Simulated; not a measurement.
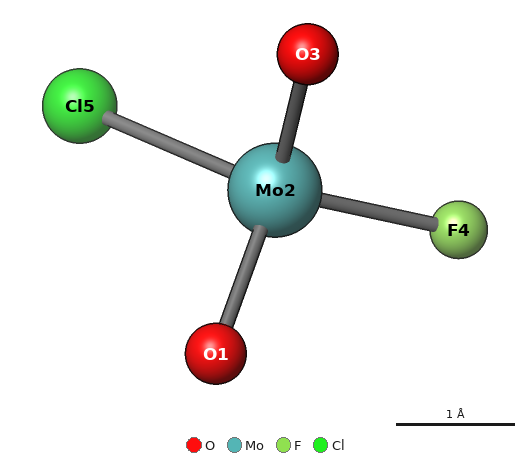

The atoms are numbered. The species is neutral and a spin singlet. Computed geometry: PBE-D4/def2-SVP optimisation. No frequency run is at hand to confirm it as a minimum.

Give the bond lengths.

```tsv
bond	length (Å)
O1–Mo2	1.687
Mo2–O3	1.686
Mo2–F4	1.852
Mo2–Cl5	2.269
```

A run of the calculation behind this (5 atoms in its input) took 5.5 s of wall time on 4 threads of Arm Neoverse V1. The host was shared, and the program was a development build.
